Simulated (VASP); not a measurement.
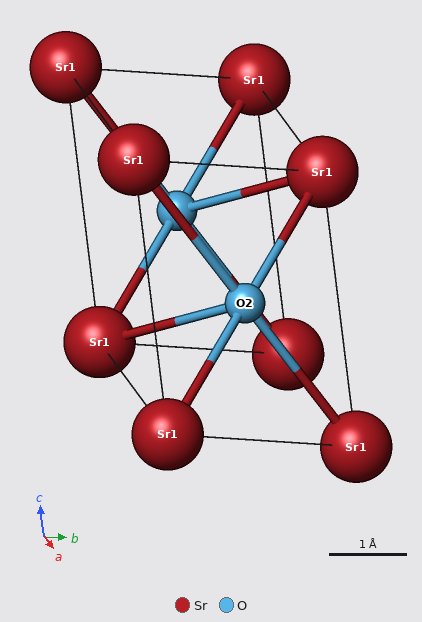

The structure as given in the input (ball-and-stick view of the reduced cell, seen slightly off an axis; atoms are numbered from 1 in the order of the input). Near neighbours in the crystal (not all of them lie inside the picture): Sr has 6 O at 2.57 to 2.59 Å; O has 6 Sr at 2.57 to 2.59 Å.

Run report: SrO, band-structure calculation

System: SrO (2 atoms in the cell).
Method: DFT, r2SCAN, plane waves, PAW (VASP 6.6.1).

The structure was built on a prototype by a generator. The geometry comes from this level: r2SCAN (a point of a series of strains). It belongs to a series of runs on one base structure; here: epitaxial_xy strain +0.5%.

### OSZICAR
```
N       E                     dE             d eps       ncg     rms          rms(c)
DAV:   1     0.503185810806E+02    0.50319E+02   -0.86210E+03  1770   0.106E+03
DAV:   2    -0.313842329712E+02   -0.81703E+02   -0.75311E+02  2397   0.228E+02
DAV:   3    -0.346615460872E+02   -0.32773E+01   -0.32578E+01  2495   0.408E+01
DAV:   4    -0.347151562239E+02   -0.53610E-01   -0.53606E-01  2005   0.529E+00
DAV:   5    -0.347164338204E+02   -0.12776E-02   -0.12776E-02  2293   0.646E-01    0.155E+01
DAV:   6    -0.269122261088E+02    0.78042E+01   -0.45443E+00  2477   0.168E+01    0.146E+01
DAV:   7    -0.270390805313E+02   -0.12685E+00   -0.17804E-01  1777   0.380E+00    0.832E+00
DAV:   8    -0.270584386931E+02   -0.19358E-01   -0.90417E-02  1805   0.315E+00    0.788E-01
DAV:   9    -0.270554833346E+02    0.29554E-02   -0.17135E-02  2246   0.123E+00    0.243E-01
DAV:  10    -0.270554646175E+02    0.18717E-04   -0.17409E-03  1917   0.419E-01    0.124E-01
DAV:  11    -0.270556500684E+02   -0.18545E-03   -0.34181E-04  1777   0.179E-01    0.696E-02
DAV:  12    -0.270556518697E+02   -0.18013E-05   -0.27347E-05  2232   0.422E-02    0.196E-02
DAV:  13    -0.270556491710E+02    0.26987E-05   -0.78656E-06  2239   0.271E-02    0.119E-02
DAV:  14    -0.270556485228E+02    0.64823E-06   -0.77655E-07  2092   0.782E-03    0.342E-03
DAV:  15    -0.270556482850E+02    0.23783E-06   -0.52335E-08  1038   0.203E-03    0.246E-03
DAV:  16    -0.270556482508E+02    0.34178E-07   -0.26930E-08   990   0.146E-03
   1 F= -.27055648E+02 E0= -.27055648E+02  d E =-.552893-156
       N       E                     dE             ncg
DAV:   1     0.163322536551E+03   -0.43400E+04      210
DAV:   2    -0.363596914927E+03   -0.52692E+03      280
DAV:   3    -0.383666650076E+03   -0.20070E+02      289
DAV:   4    -0.384119853425E+03   -0.45320E+00      254
DAV:   5    -0.384124285775E+03   -0.44323E-02      274
DAV:   6    -0.384124395656E+03   -0.10988E-03      246
DAV:   7    -0.384124398914E+03   -0.32575E-05      271
DAV:   8    -0.384124399012E+03   -0.97892E-07      171
```

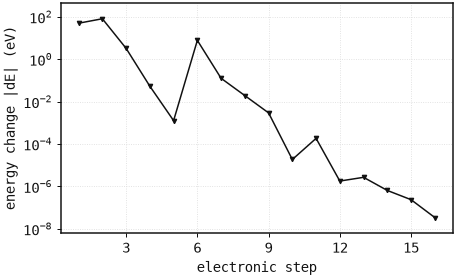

Convergence of the self-consistent field: energy change |dE| against the electronic step. It takes 16 electronic steps. The density is held fixed in the first few steps, and dE rises again when its update begins.

### Parts of OUTCAR
```
k-points           NKPTS =     59   k-points in BZ     NKDIM =     59   number of bands    NBANDS=     15

   NELECT =      16.0000    total number of electrons

   dimension x,y,z NGX =    28 NGY =   28 NGZ =   28
   dimension x,y,z NGXF=    56 NGYF=   56 NGZF=   56

  energy-cutoff  :      520.00
  volume of cell :       34.60
      direct lattice vectors                 reciprocal lattice vectors
     0.000000000  2.592791789  2.573442596    -0.192842326  0.192842326  0.194292269
     2.592791789  0.000000000  2.573442596     0.192842326 -0.192842326  0.194292269
     2.592791789  2.592791789  0.000000000     0.192842326  0.192842326 -0.194292269

 k-points in reciprocal lattice and weights: KPOINTS created by Atomic Simulation Env
   0.00000000  0.00000000  0.00000000       0.002
   0.12500000  0.00000000  0.00000000       0.016
   0.25000000  0.00000000  0.00000000       0.016
   0.37500000  0.00000000  0.00000000       0.016
   0.50000000  0.00000000  0.00000000       0.008
   0.12500000  0.12500000  0.00000000       0.004
   0.25000000  0.12500000  0.00000000       0.016
   0.37500000  0.12500000  0.00000000       0.016
   0.50000000  0.12500000  0.00000000       0.016
  -0.37500000  0.12500000  0.00000000       0.016
  -0.25000000  0.12500000  0.00000000       0.016
  -0.12500000  0.12500000  0.00000000       0.008
   0.25000000  0.25000000  0.00000000       0.004
   0.37500000  0.25000000  0.00000000       0.016
   0.50000000  0.25000000  0.00000000       0.016
  -0.37500000  0.25000000  0.00000000       0.016
  -0.25000000  0.25000000  0.00000000       0.008
   0.37500000  0.37500000  0.00000000       0.004
   0.50000000  0.37500000  0.00000000       0.016
  -0.37500000  0.37500000  0.00000000       0.008
   0.50000000  0.50000000  0.00000000       0.002
   0.12500000  0.00000000  0.12500000       0.008
   0.25000000  0.00000000  0.12500000       0.031
   0.37500000  0.00000000  0.12500000       0.031
   0.50000000  0.00000000  0.12500000       0.031
  -0.37500000  0.00000000  0.12500000       0.031
  -0.25000000 -0.00000000  0.12500000       0.031
  -0.12500000  0.00000000  0.12500000       0.016
   0.37500000  0.25000000  0.12500000       0.016
   0.50000000  0.25000000  0.12500000       0.031
  -0.37500000  0.25000000  0.12500000       0.031
  -0.25000000  0.25000000  0.12500000       0.031
  -0.12500000  0.25000000  0.12500000       0.016
   0.50000000  0.37500000  0.12500000       0.016
  -0.37500000  0.37500000  0.12500000       0.031
  -0.25000000  0.37500000  0.12500000       0.016
  -0.37500000  0.50000000  0.12500000       0.008
   0.25000000  0.00000000  0.25000000       0.008
   0.37500000  0.00000000  0.25000000       0.031
   0.50000000  0.00000000  0.25000000       0.031
  -0.37500000 -0.00000000  0.25000000       0.031
  -0.25000000  0.00000000  0.25000000       0.016
   0.37500000  0.12500000  0.25000000       0.016
   0.50000000  0.12500000  0.25000000       0.031
  -0.37500000  0.12500000  0.25000000       0.016
  -0.37500000  0.37500000  0.25000000       0.016
  -0.25000000  0.37500000  0.25000000       0.031
  -0.12500000  0.37500000  0.25000000       0.016
  -0.25000000  0.50000000  0.25000000       0.008
   0.37500000  0.00000000  0.37500000       0.008
   0.50000000 -0.00000000  0.37500000       0.031
  -0.37500000 -0.00000000  0.37500000       0.016
   0.50000000  0.12500000  0.37500000       0.016
  -0.37500000  0.12500000  0.37500000       0.031
  -0.25000000  0.12500000  0.37500000       0.016
  -0.12500000  0.50000000  0.37500000       0.008
   0.50000000  0.00000000  0.50000000       0.004
  -0.37500000  0.12500000  0.50000000       0.008
  -0.25000000  0.25000000  0.50000000       0.004

 E-fermi :   1.4634

 k-point     1 :       0.0000    0.0000    0.0000
  band No.  band energies     occupation
      1     -32.2769      2.00000
      2     -14.7464      2.00000
      3     -13.3203      2.00000
      4     -13.3203      2.00000
      5     -13.3136      2.00000
      6       1.2515      2.00000
      7       1.2515      2.00000
      8       1.2768      2.00000
      9       5.7853      0.00000
     10       7.9786      0.00000
     11       7.9786      0.00000
     12       8.0331      0.00000
     13      10.2262      0.00000
     14      10.3304      0.00000
     15      14.4663      0.00000

 k-point     2 :       0.1250    0.0000    0.0000
  band No.  band energies     occupation
      1     -32.2583      2.00000
      2     -15.0334      2.00000
      3     -13.3322      2.00000
      4     -13.3262      2.00000
      5     -13.0766      2.00000
      6       0.8388      2.00000
      7       1.0658      2.00000
      8       1.0799      2.00000
      9       6.4621      0.00000
     10       7.8355      0.00000
     11       8.2870      0.00000
     12       8.3188      0.00000
     13      10.6258      0.00000
     14      10.7336      0.00000
     15      15.4684      0.00000

 k-point     3 :       0.2500    0.0000    0.0000
  band No.  band energies     occupation
      1     -32.2130      2.00000
      2     -15.5367      2.00000
      3     -13.3606      2.00000
      4     -13.3503      2.00000
      5     -12.6851      2.00000
      6       0.0474      2.00000
      7       0.6611      2.00000
      8       0.6679      2.00000
      9       7.7381      0.00000
     10       8.0042      0.00000
     11       9.1232      0.00000
     12       9.1421      0.00000
     13      11.6328      0.00000
     14      11.7455      0.00000
     15      17.4564      0.00000

 k-point     4 :       0.3750    0.0000    0.0000
  band No.  band energies     occupation
      1     -32.1671      2.00000
      2     -15.9286      2.00000
      3     -13.3886      2.00000
      4     -13.3741      2.00000
      5     -12.4051      2.00000
      6      -0.5877      2.00000
      7       0.3033      2.00000
      8       0.3037      2.00000
      9       8.0584      0.00000
     10       9.5096      0.00000
     11      10.1407      0.00000
     12      10.1509      0.00000
     13      12.8910      0.00000
     14      12.9937      0.00000
     15      17.4010      0.00000

 k-point     5 :       0.5000    0.0000    0.0000
  band No.  band energies     occupation
      1     -32.1479      2.00000
      2     -16.0732      2.00000
      3     -13.4000      2.00000
      4     -13.3838      2.00000
      5     -12.3069      2.00000
      6      -0.8237      2.00000
      7       0.1638      2.00000
      8       0.1658      2.00000
      9       8.2927      0.00000
     10      10.1905      0.00000
     11      10.6337      0.00000
     12      10.6444      0.00000
     13      13.7265      0.00000
     14      13.8058      0.00000
     15      16.7948      0.00000

 [... the levels of 53 k-points are left out ...]

 k-point    59 :      -0.2500    0.2500    0.5000
  band No.  band energies     occupation
      1     -32.1105      2.00000
      2     -15.3253      2.00000
      3     -13.9360      2.00000
      4     -13.9360      2.00000
      5     -12.8197      2.00000
      6       0.1611      2.00000
      7       0.7957      2.00000
      8       0.7957      2.00000
      9       7.8039      0.00000
     10       7.8039      0.00000
     11      10.4104      0.00000
     12      12.7959      0.00000
     13      13.2759      0.00000
     14      14.8922      0.00000
     15      16.5381      0.00000

  Total       -0.1096237     -0.1096237      0.1123034      0.0000000     -0.0000000     -0.0000000
  in kB       -5.0761591     -5.0761591      5.2002431      0.0000000     -0.0000000     -0.0000000
  external PRESSURE =      -1.6506917 kB  Pullay stress =       0.0000000 kB

 POSITION                                       TOTAL-FORCE (eV/Angst)
 -----------------------------------------------------------------------------------
      0.00000      0.00000      0.00000        -0.000000      0.000000      0.000000
      2.59279      2.59279      2.57344         0.000000     -0.000000      0.000000
 -----------------------------------------------------------------------------------
    total drift:                                0.000000      0.000000      0.000000

  FREE ENERGIE OF THE ION-ELECTRON SYSTEM (eV)
  ---------------------------------------------------
  free  energy   TOTEN  =       -27.0556482508 eV

  energy  without entropy=      -27.0556482508  energy(sigma->0) =      -27.05564825
```

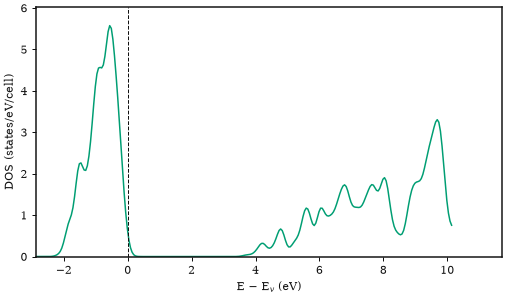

Density of states (the curve is built from the levels of the k mesh with Gaussians 0.3 eV wide, which also blur the band edges), with energies from the valence-band top. There is a gap of 3.71 eV on the k-point mesh. Small ripples come from the finite k-point mesh.

This output came from the following input.

### INCAR
```
ENCUT = 520.000000
SIGMA = 0.010000
EDIFF = 1.00e-07
ALGO = Normal
METAGGA = R2SCAN
PREC = Accurate
IBRION = -1
ISIF = 2
ISMEAR = 0
NBANDS = 15
NELM = 120
NSW = 0
LASPH = .TRUE.
LCHARG = .FALSE.
LWAVE = .FALSE.
LREAL = .FALSE.
```

### KPOINTS
```
KPOINTS created by Atomic Simulation Environment
0
Gamma
8 8 8
0 0 0
```

### KPOINTS_OPT
```
special points
7
Reciprocal
0.0000000000 0.0000000000 0.0000000000 1
0.5000000000 0.0000000000 0.5000000000 1
0.6250000000 0.2500000000 0.6250000000 1
0.3750000000 0.3750000000 0.7500000000 1
0.5000000000 0.5000000000 0.5000000000 1
0.5000000000 0.2500000000 0.7500000000 1
0.5000000000 0.5000000000 0.0000000000 1
```

### POSCAR
```
Sr O
 1.0000000000000000
     0.0000000000000000    2.5927917888000001    2.5734425963000001
     2.5927917888000001    0.0000000000000000    2.5734425963000001
     2.5927917888000001    2.5927917888000001    0.0000000000000000
 Sr  O
   1   1
Cartesian
  0.0000000000000000  0.0000000000000000  0.0000000000000000
  2.5927917887999996  2.5927917887999996  2.5734425962999996
```

Launch command:
```bash
mpirun -np 1 vasp_std
```

### Summary

```csv
quantity,value
outcome,converged
space group (tolerance 0.01 Å),I4/mmm (139)
electrons treated,16
free energy,−27.0556 eV
Fermi energy,1.463 eV
band gap,3.71 eV
pressure,−0.17 GPa
largest force (length of the vector),under 0.001 eV/Å
hardware,"1 CPU thread, shared host"
wall time,95 s
peak memory,0.2 GiB
```

Hardware: one MPI rank of Intel Xeon Platinum 8488C. The machine was shared with other jobs.
